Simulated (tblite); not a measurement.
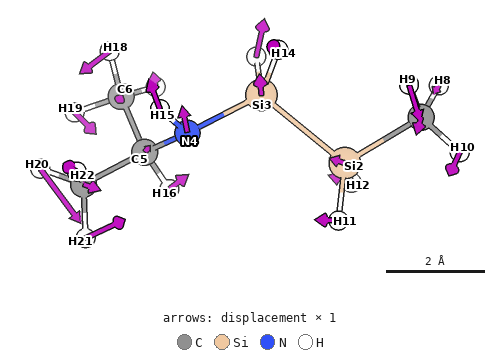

This is a relaxation of C₄H₁₅NSi₂. The starting structure is drawn; purple arrows show the displacements, at their true length. The two geometries are superimposed by the best rigid fit.

The picture is a ball-and-stick view, seen at a tilt.

Theory: GFN2-xTB geometry optimisation, gas phase in tblite 0.8.0. 

**Which element moves most?**

Hydrogen: up to 1.42 Å, against 0.60 Å for nitrogen.

**What did the optimiser do to the structure, and how much energy did it gain?**

An H atom moves most after the best rigid fit: 1.42 Å. By element the largest moves are H 1.42 Å, N 0.60 Å, Si 0.54 Å, C 0.43 Å. Some distances before and after: Si–Si 2.212 → 2.308 Å, N–Si 1.766 → 1.720 Å, H–N 1.049 → 1.010 Å, H–Si 1.453 → 1.483 Å. Bond angles that change, for instance: Si–Si–H 106.1° → 116.3°, Si–N–C 116.7° → 124.4°, Si–Si–N 114.0° → 107.3°. Among other motions, groups turn about C–C by about 45°, N–Si by about 30°, C–C by about 25°. The energy falls by 76.6 kJ/mol in 190 geometry steps. Cost: 2.8 s on 1 thread of Arm Neoverse N1, with other jobs on the host.
